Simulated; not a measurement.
Single-point calculation, with input and output: Zn

System: Zn (P6₃/mmc, 2 atoms in the cell).
Method: DFT, PBEsol, plane waves, PAW, no spin polarisation.

Figures and captions count atoms from 1; the log counts them from 0 in places.

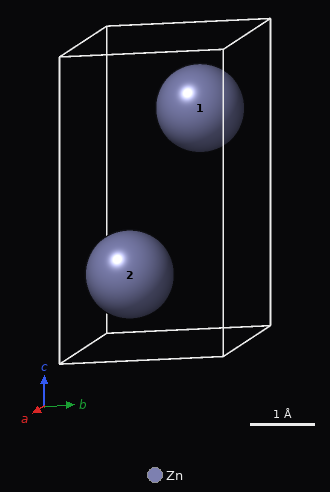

The structure (spheres-only view of the cell of the calculation, seen slightly off an axis; atoms are numbered from 1 in the order of the input). An atom can appear more than once, as a periodic image.

Results in brief:

| quantity | value |
| --- | --- |
| outcome | converged |
| space group (tolerance 0.01 Å) | P6₃/mmc (194) |
| electrons treated | 24 |
| free energy | −6561.7735 eV |
| Fermi energy | 10.942 eV |
| pressure | −5.10 GPa |
| largest force (length of the vector) | under 0.001 eV/Å |
| hardware | 4 threads of Arm Neoverse V1, 24 GiB of memory available, shared host |
| wall time | 1 s (CPU time 3.4 s) |
| peak memory | 0.37 GiB |

Remarks:

Settings chosen away from the usual ones: basis.xc_grid = 4. The cell is under a tension of 5.1 GPa at this level, so it is not at its equilibrium volume.

Input:
```yaml
crystal:
  lattice:
    - [2.660001180602, 0.0, 0.0]
    - [-1.330000590301, 2.303628596498, 0.0]
    - [0.0, 0.0, 4.9369621911]
  atoms:
    - { symbol: Zn, position: [0.3333333333333, 0.6666666666667, 0.75] }
    - { symbol: Zn, position: [0.6666666666667, 0.3333333333333, 0.25] }
basis:
  ecutwfc: 420
  ecutrho_ratio: 4
  xc_grid: 4
kpoints:
  mp_grid: { grid: [14, 14, 8] }
hamiltonian:
  xc: pbesol
scf:
  occupations: { method: gaussian, width: 0.05 }
output:
  forces: true
  stress: true
```

Command:
```bash
dft run input.yaml --threads 4 --pin off --max-ram 9216MiB --backend cpu --events-out ev --progress --plain --runs-dir out
```

What the program printed:
```
Engine: dft, aarch64-unknown-linux-gnu
Pseudopotentials: kind: paw
Pseudopotential: Zn, paw, valence charge 12, recommended cutoff 420 eV (normal), Zn.paw
Functional definition: PBEsol
  exchange = pbesol_x
  correlation = pbesol_c
Crystal: 2 atoms, lattice volume = 30.252 Å³
Basis set: ecut = 420 eV, 587 PW (Γ), exchange–correlation on 72×72×144 points (64 copies of the dense FFT grid, shifted against one another)
Bands: 16, of which v1, the nominal top of the filled ones, is band 12 counted from 1 (11 counted from 0)
Symmetry: 24 space group operations
Space group: P63/mmc (ITA 194), of the structure as read, at distance tolerance 3.1e-5 Å
k-points: 120 of 1568
Non-local potential: Zn, projectors of the file, l = 0: 2, l = 1: 2, l = 2: 3, l = 3: 1
PAW form: soft (Blöchl's): semilocal exchange-correlation on the pseudo side does not see the compensation charge
PAW frozen core: Zn, regenerated for the run's functional, and the local potential with it (the file was generated under x = pbe(κ = 0.804, μ = 0.2195149727645171), c = pbe(β = 0.06672455060314922))
PAW one-centre angular grid: Zn, 590 points (default); XC on 64 Gauss nodes
Initial density: superposition of atomic densities (neutral atoms: chi_scale 0, normalization atom), corrected by the library's trained network
Initial wavefunctions: pseudopotential atomic-orbital guess
Functional: x = pbesol(κ = 0.804, μ = 0.12345679012345678), c = pbesol(β = 0.046)
SCF iter   1: F=—  HF=-6561.774762 eV  |F-HF|=—  |Δ(HF+E_count)|=         —  Δρ=4.76e-3  dr2=3.99e-3  ethr=1.77e-3  ⟨swp⟩=5.2  Hψ=9496  notcnv=0
preconditioner: auto → none  [insulator: Δε(μ)=0.077 eV  Ē_g=13.031 eV  σ=0.050 eV  W_gap=0.55  n_scr=4 (ndim 8)  ℏωp=33.1 eV  f_vac=0.000  D(μ)=0.42/eV (n_scr^D=2)  ε∞_Penn≈7.4]
SCF iter   2: F=—  HF=-6561.774042 eV  |F-HF|=—  |Δ(HF+E_count)|=   7.20e-4  Δρ=2.23e-3  dr2=8.01e-4  ethr=1.66e-5  ⟨swp⟩=2.0  Hψ=4781  notcnv=0  defer=7
SCF iter   3: F=—  HF=-6561.773498 eV  |F-HF|=—  |Δ(HF+E_count)|=   5.44e-4  Δρ=5.06e-4  dr2=4.60e-5  ethr=3.34e-6  ⟨swp⟩=2.0  Hψ=3277  notcnv=0  defer=7
SCF iter   4: F=—  HF=-6561.773504 eV  |F-HF|=—  |Δ(HF+E_count)|=   5.47e-6  Δρ=4.48e-5  dr2=2.37e-7  ethr=1.92e-7  ⟨swp⟩=2.5  Hψ=3300  notcnv=0  defer=7
iter 5 did not close the SCF: its close was put off for the readings that it lacked (scf_convergence_deferred on its scf_iter line)
SCF iter   5: F=-6561.773504 eV  HF=-6561.773504 eV  |F-HF|=3.19e-8  |Δ(HF+E_count)|=   2.19e-7  Δρ=1.40e-5  dr2=1.54e-8  ethr=9.88e-10  ⟨swp⟩=2.0  Hψ=3230  notcnv=0  defer=7
SCF iter   6: F=-6561.773504 eV  HF=-6561.773504 eV  |F-HF|=1.65e-10  |Δ(HF+E_count)|=   3.36e-8  Δρ=1.00e-6  dr2=8.50e-11  ethr=6.40e-11  ⟨swp⟩=2.5  Hψ=7020  notcnv=0
SCF 1 converged in 6 iterations: F = -6561.773504 eV  dr2 = 8.50e-11
  greatest PAW one-centre occupation: 0.981 electrons in one spin orbital (limit 2), on the Zn atom at site 1 (counted from 0), in its partial waves of l = 2
SCF converged after 6 iterations
Free energy (F): -6561.773504 eV
Harris-Foulkes:  -6561.773504 eV  (|F-HF|=1.65e-10)
Internal energy: -6561.772956 eV  (E = F + TS)
E sigma→0 (E₀):  -6561.773230 eV
Entropy (-TS):   -0.000548 eV (-0.274 meV/atom)
Fermi energy:    10.941902 eV
--- Per-component energies (eV) ---
  E_band       = 95.337442
  E_kinetic    = 262.243646
  E_local      = -3069.508019  (includes V_loc(G=0)·N_el)
  E_nonlocal   = 1223.592662
  E_hartree    = 1283.722625
  E_xc         = -272.490950
  E_vxc        = -106.406678  (∫ρ·V_xc dr)
  E_paw        = -3575.664362  (= ΣΔE_a)
  E_vpaw       = -782.028666  (= ΣTr[D̂ρ^β])
  E_aug_tail   = -0.000740  (compensation charges beyond the density's cutoff)
  E_ewald      = -2415.262528
  E_core_change = 1.594710  (= ΣΔE_core)
  E_smearing   = -0.000548  (= −TS)
  E_closure    = 0.000000  (closes the sum)
  Σ components = -6561.773504   (vs F -6561.773504, Δ=0.00e0)
--- Forces (eV/Å), atoms counted from 1 ---
  atom   1  Zn     0.00000000     0.00000000     0.00000000
  atom   2  Zn     0.00000000    -0.00000000     0.00000000
  max |Σ_I F_I| component: 5.55e-17 eV/Å
--- Stress (GPa, compression-positive) ---
       -4.643532       0.000000       0.000000
       -0.000000      -4.643532       0.000000
        0.000000       0.000000      -6.013244
  P = ⅓ Tr σ = -5.1001 GPa (-51.001 kbar)
```
